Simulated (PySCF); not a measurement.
# Run report: SiH$_{5}$ (charge +1), single-point calculation

System: SiH$_{5}$, charge +1, SMILES [H][H].[SiH3+].
Method: RKS PBE0-D4/def2-TZVPP (PySCF 2.14.0).

The geometry comes from this level: PBE0-D4/def2-TZVPP.

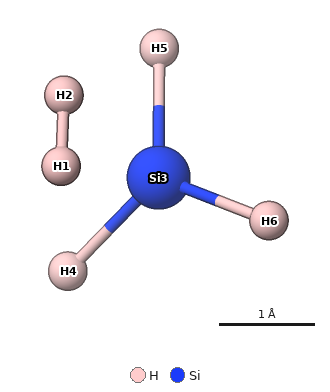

**Figure 1.** The input geometry (ball-and-stick view, seen at a tilt; atoms are numbered from 1 in the order of the input).

## Input
```python
import json, numpy as np
from pyscf import gto, scf, dft, mp, cc, lib
mol = gto.M(atom="""
H     -1.601848     1.163408    -0.915825
H     -1.018433     1.657083    -0.725575
Si    -0.341411     0.030822    -0.145999
H     -0.349084    -0.771305    -1.377601
H      0.823045     0.885282     0.139146
H     -1.269350    -0.296150     0.945467
""", basis='def2-TZVPP', charge=1, spin=0, verbose=3, max_memory=4000)
def mean_field(mol):
    mf = dft.RKS(mol, xc='pbe0').density_fit()
    mf.grids.level = 4
    mf.disp = "d4"
    mf.conv_tol = 1e-10; mf.chkfile = None; mf.max_cycle = 100
    return mf
last = {}
def solved(mol):
    mf = mean_field(mol); mf.kernel(last.get('dm'))
    if not mf.converged: mf = mf.newton().run(mf.mo_coeff, mf.mo_occ).undo_soscf()
    assert mf.converged
    last['dm'] = mf.make_rdm1()
    return mf
out = {}
def energy(mol, gradient=False):
    mf = out['mf'] = solved(mol)
    e = mf.e_tot
    out.update(e=e, ref=mf.e_tot)
    if not gradient: return e
    return e, mf.nuc_grad_method().kernel()
print('Total energy: %.8f Eh' % energy(mol))
mf = out.pop('mf')
out['dipole'] = mf.dip_moment(unit='Debye').tolist()
h = mf.Hessian().kernel()
for i in range(mol.natm): h[i, i] -= h[i].sum(0)   # sum_rule: a rigid shift costs nothing (the analytic Hessian lacks the grid's response)
d = np.random.default_rng(1).normal(size=(mol.natm, 3)); d *= 0.01 / np.linalg.norm(d); x = mol.atom_coords()   # check against two gradients
dg = (energy(mol.set_geom_(x + d, 'bohr', inplace=False).set(verbose=0), True)[1] - energy(mol.set_geom_(x - d, 'bohr', inplace=False).set(verbose=0), True)[1]) / 2; dg -= dg.mean(0)
off = np.linalg.norm(np.einsum('ijab,jb->ia', h, d) - dg) / np.linalg.norm(dg); print('Hessian against finite differences: %.4f' % off); assert off < 0.04
energy(mol.set(verbose=0)); out.pop('mf')
from pyscf.hessian import thermo
w = thermo.harmonic_analysis(mol, h, imaginary_freq=False)['freq_wavenumber']
print('Vibrations: ' + ' '.join('%.2f' % v for v in w) + ' cm-1, zero-point energy %.6f eV' % (w[w > 0].sum() / 2 / 8065.544))
out['hessian'] = h.transpose(0, 2, 1, 3).reshape(3 * mol.natm, -1).tolist()
out['x'] = mol.atom_coords(unit='angstrom').tolist()
json.dump(out, open('result.json', 'w'))
```

Hardware: 2 threads of Intel Xeon @ 2.50GHz (Skylake/Cascade Lake), 189 GiB of memory available, shared host.

Run as:
```bash
OMP_NUM_THREADS=2 python input.py
```

## Log
```
converged SCF energy = -292.007818994955
Total energy: -292.00781899 Eh
WARN: System has nonzero charge 1; the dipole moment is origin-dependent.
Location of origin: [0. 0. 0.]
Dipole moment(X, Y, Z, Debye): -2.80163,  1.82813, -1.51817
WARN: DFTD4 does not support analytical Hessian, using finite difference.
Hessian against finite differences: 0.0001
Vibrations: 61.09 638.01 662.72 781.11 858.60 909.80 914.31 1148.20 2278.50 2335.47 2346.71 3834.35 cm-1, zero-point energy 1.039537 eV
```

## Summary

- outcome: converged
- total energy: −7945.9375 eV
- wall time: 3.3 min (CPU time 4.3 min)
- peak memory: 1.5 GiB
